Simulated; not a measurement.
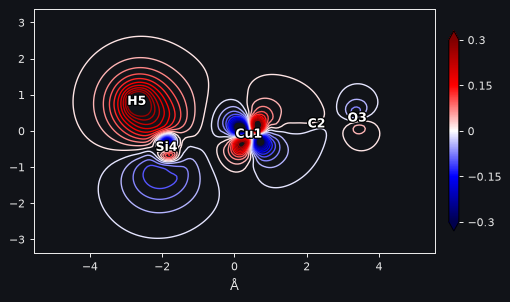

Figure. CH$_{3}$CuOSi. The HOMO−1 on the plane of atoms Cu1, Si4 and H5 (values in Å⁻³ᐟ²; the overall sign is arbitrary).

Geometry: B3LYP-D4/def2-SVP; not at a stationary point (largest force 1.0 eV/Å).

All numbers below come from RKS PBE0-D4/def2-TZVP.

The calculation's input:

```
crystal:
  periodic: [false, false, false]
  atoms:
    - {symbol: Cu, position_ang: [-0.007792, 0.007075, 0.882978]}
    - {symbol: C, position_ang: [-0.034997, -0.015364, 2.777128]}
    - {symbol: O, position_ang: [-0.053996, -0.038865, 3.907666]}
    - {symbol: Si, position_ang: [0.019123, 0.011637, -1.436864]}
    - {symbol: H, position_ang: [1.353672, 0.371454, -2.028654]}
    - {symbol: H, position_ang: [-0.949465, 0.981958, -2.054132]}
    - {symbol: H, position_ang: [-0.326544, -1.317895, -2.048132]}
basis:
  gaussian: {orbitals: def2-TZVP, initial_orbitals: start.molden}
hamiltonian: {xc: pbe0, dispersion: d4}
scf: {omitted_lower_state_checks: [starts]}
output: {forces: true, orbitals: {seedname: orbitals}}
```

Launched as:

```sh
dft run in.yaml --threads 2 --pin off --events-out ev --progress --plain --max-ram 32768MiB --backend cpu
```

> Where does this orbital lie, and at what energy?

By Hirshfeld shares it lies mainly on Si4 (about 35 %), H7 (about 30 %), Cu1 (about 15 %), H5 (about 10 %) and H6 (about 10 %). It is one of a degenerate set, so its orientation is arbitrary. Its energy is −8.58 eV.
